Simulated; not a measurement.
Consider AlAsS₃.

```xyz
20
Lattice="6.5514 0.0000 0.0000 0.0000 6.5514 0.0000 0.0000 0.0000 8.9975" Properties=species:S:1:pos:R:3 pbc="T T T"
Al    0.0000    3.2757    2.2494
Al    3.2757    0.0000    6.7481
Al    3.2757    0.0000    2.2494
Al    0.0000    3.2757    6.7481
As    0.0000    0.0000    0.0000
As    3.2757    3.2757    4.4987
As    0.0000    0.0000    4.4987
As    3.2757    3.2757    0.0000
S     2.2567    5.5324    0.0000
S     5.5324    2.2567    4.4987
S     1.0189    2.2567    0.0000
S     4.2946    5.5324    4.4987
S     2.2567    1.0189    4.4987
S     5.5324    4.2946    0.0000
S     4.2946    1.0189    0.0000
S     1.0189    4.2946    4.4987
S     0.0000    0.0000    6.7481
S     3.2757    3.2757    2.2494
S     0.0000    0.0000    2.2494
S     3.2757    3.2757    6.7481
```

Space group I4/mcm; a cell that goes back to a database of computed crystals (as listed there, or changed since), not necessarily the ambient phase; started from the SrTiO3-140 prototype, which need not be the ambient phase.

All numbers below come from an electronic-structure code, DFT, PBEsol, plane waves, PAW.

What can the converged valence pseudo-density and electron localisation function tell about the bonding?

As–S (2.25 Å): ρ at the midpoint is about 0.69 e/Å³; the ELF peaks at about 0.80 between the atoms.

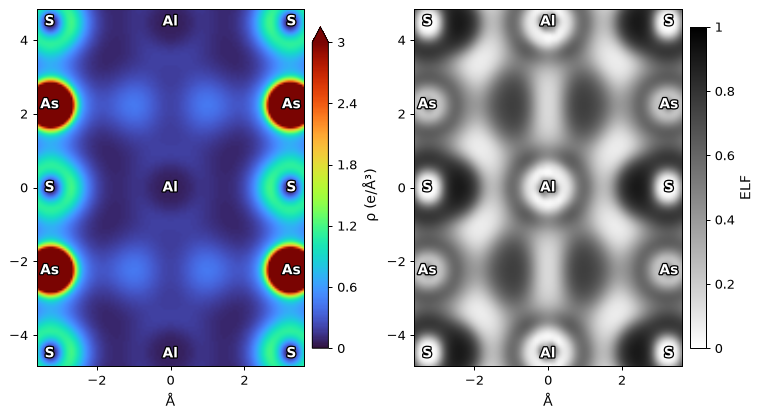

Computed valence pseudo-density and electron localisation function on the (100) plane of the conventional cell, in this order. 

In a PAW calculation such maps are meaningful between the atoms, not at the nuclei.

The PBEsol relaxation behind this (10 atoms in its input) took 25 s (wall time) on 4 threads of Intel Xeon Platinum 8259CL (Skylake/Cascade Lake), with a peak memory of 0.8 GiB. Command: `dft run input.yaml --threads 4 --pin off --max-ram 4608MiB --backend cpu --events-out ev --progress --plain --runs-dir out`. The host was shared, so the time is rough. The program was a development build.
